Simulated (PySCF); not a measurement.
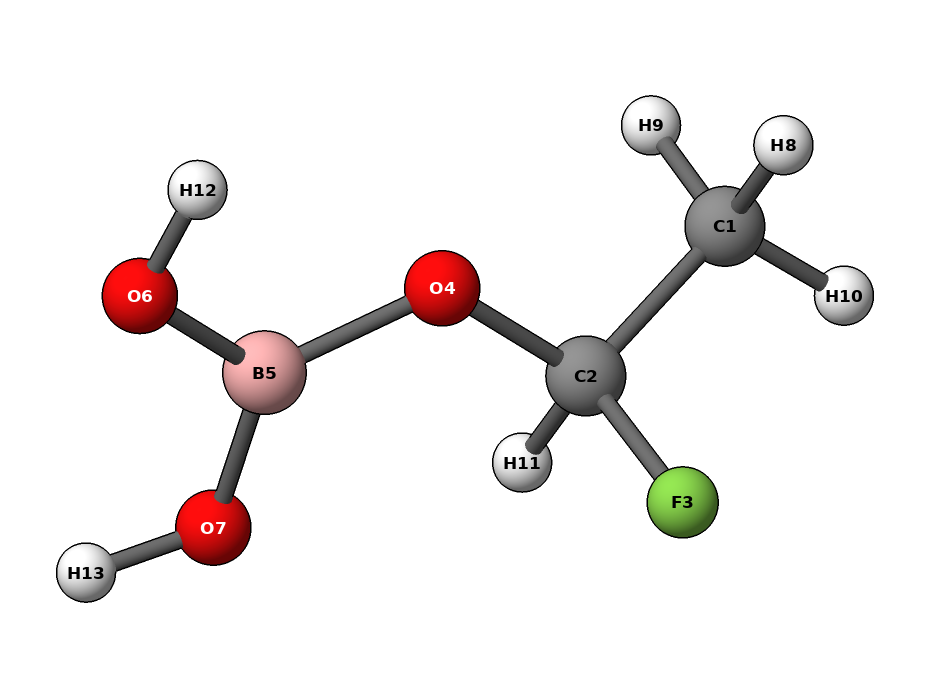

The questions are on Mulliken charges. The computed structure is the end point of a PBE0-D3(BJ)/def2-SVP optimisation. No frequency run is at hand to confirm it as a minimum. Properties computed with PBE0/pcSseg-1 in acetone (IEF-PCM) (PySCF 2.14.0).

Give the Mulliken charges atom by atom.

```csv
atom,value (e)
C1,−0.28
C2,0.38
F3,−0.35
O4,−0.52
B5,0.59
O6,−0.44
O7,−0.45
H8,0.13
H9,0.14
H10,0.14
H11,0.11
H12,0.28
H13,0.28
```

Mulliken values depend strongly on the basis set and can even reverse the polarity of a bond.

Timing: the PBE0/pcSseg-1 NMR shielding run behind this (13 atoms in its input) took 41 s of wall time on one thread (processor not recorded).
